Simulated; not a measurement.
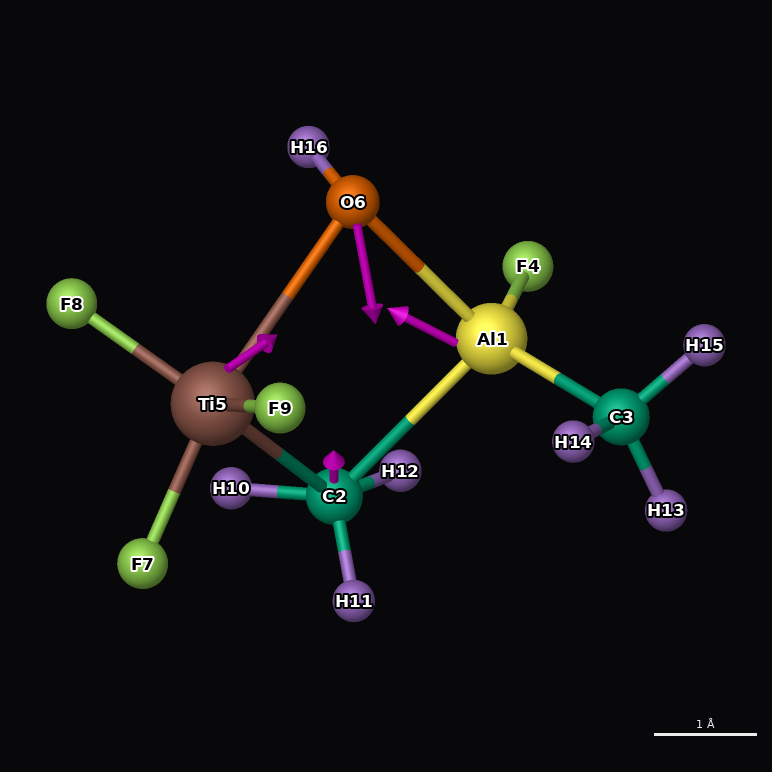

Arrows show the forces on the atoms, 0.3 Å of arrow for 1 eV/Å; forces under a tenth of the largest aren't drawn. The species is neutral and a spin singlet. Level of theory: PBE0-D4/def2-SVP.

On which atom is the force largest, and how large is it?

On O6: 3.46 eV/Å.

Which bond do the forces act along most?

Al1–O6, now 2.176 Å: the forces pull its atoms together, so a first step downhill shortens it.

Cost: the PBE0-D4/def2-SVP run behind this (16 atoms in its input) took 2.6 min of wall time on one NVIDIA H100 GPU, with 4 threads of AMD EPYC 7R13. The host and GPU were shared with other jobs. The program was a development build.
